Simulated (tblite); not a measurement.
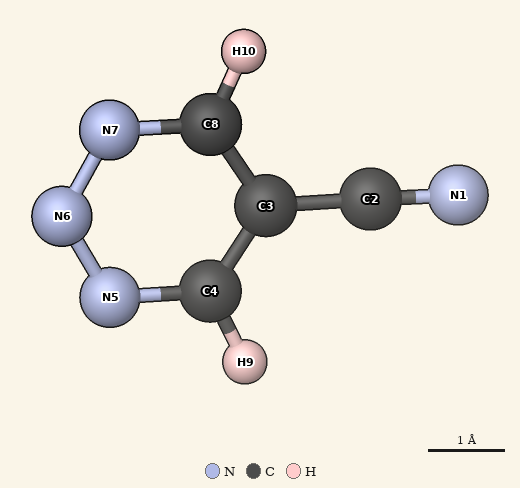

C4H2N4, before the relaxation. A ball-and-stick model, seen at a tilt.

Method: GFN2-xTB geometry optimisation, gas phase (tblite 0.8.0).

```xyz
10

N     3.0762    0.1098    0.0395
C     1.9039    0.0746    0.0147
C     0.5000    0.0143    0.0083
C    -0.2024   -1.1503   -0.0233
N    -1.5485   -1.2067   -0.0258
N    -2.2299   -0.0827   -0.0349
N    -1.6313    1.0907   -0.0177
C    -0.2802    1.1442    0.0088
H     0.2940   -2.1289   -0.0157
H     0.1273    2.1397    0.0235
```

> Predict the outcome.

Over 14 geometry steps the energy falls by 19.5 kJ/mol. C4 moves most after the best rigid fit: 0.037 Å. By element the largest moves are C 0.037 Å, N 0.034 Å, H 0.028 Å. Some distances before and after: C3–C4 1.360 → 1.401 Å, N1–C2 1.173 → 1.145 Å, C3–C8 1.373 → 1.401 Å, N6–N7 1.317 → 1.290 Å. Among the angles between lasting bonds that change: C3–C4–N5 123.5° → 120.8°, N5–C4–H9 114.5° → 116.8°, N7–C8–H10 114.5° → 116.8°.

The structure at the end:

```xyz
10

N     3.0580    0.1112    0.0362
C     1.9135    0.0710    0.0209
C     0.5027    0.0194    0.0036
C    -0.2122   -1.1851   -0.0157
N    -1.5330   -1.1868   -0.0316
N    -2.1965   -0.0807   -0.0328
N    -1.6170    1.0715   -0.0149
C    -0.2997    1.1677    0.0058
H     0.2771   -2.1491   -0.0176
H     0.1160    2.1656    0.0234
```
